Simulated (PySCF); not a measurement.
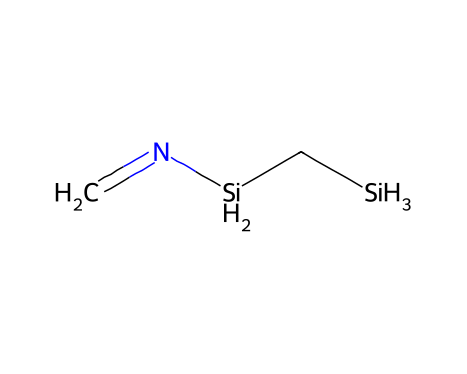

Simulated data, not a measurement (program: PySCF).

Skeletal drawing of a molecule.

**Give its SMILES.**

C=N[SiH2]C[SiH3]

**What is the molecular formula?**

C2H9NSi2.

**An optimisation with PBE0-D3(BJ)/def2-SVP gave a structure of which point group?**

C1. Other conformers may differ.

The PBE0-D3(BJ)/def2-SVP geometry optimisation behind this (14 atoms in its input) took 62 s of wall time on one thread (processor not recorded).
